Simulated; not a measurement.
# Structure of CsPbCl₃

CsPbCl₃, trigonal, space group R3̄c (No. 167), with a = 7.905 Å and c = 18.082 Å. This is the relaxed structure, by LDA.

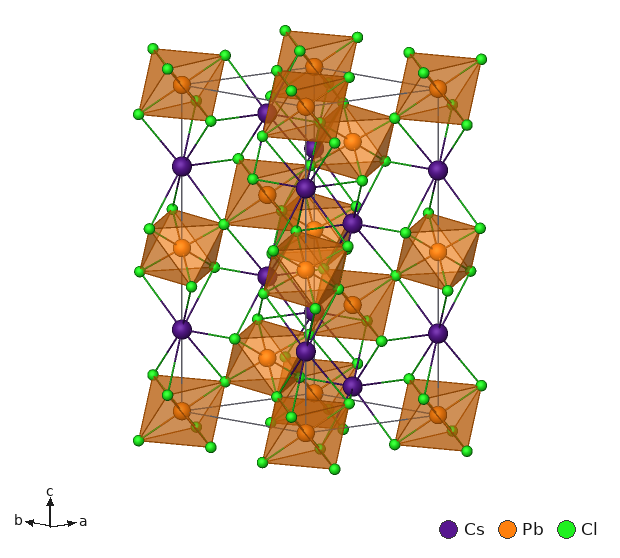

The Pb atoms sit inside the shaded polyhedra. The frame is the conventional cell. Atoms beyond the cell are drawn where they complete the neighbours of those inside.

Around each Cs lie nine Cl, three at 3.37 Å and six at 3.82 Å. Around each Pb lie six Cl, at the corners of an octahedron, 2.80 Å away. The PbCl₆ octahedra share corners with one another. Each Cl is bound to three Cs and two Pb. Taken together, the bonds run through the whole crystal in three dimensions.

The conventional cell holds 6 formula units in 978.5 Å³, which makes a density of 4.55 g/cm³. The structure was constructed for the calculation and doesn't come from an experiment.

The run (cell relaxation, LDA, CsPbCl3, 10 atoms, k-mesh 8×8×8, cutoff 420 eV) took 1.9 min on 4 threads of Intel Xeon Platinum 8259CL at 2.50GHz (Skylake/Cascade Lake), shared host.
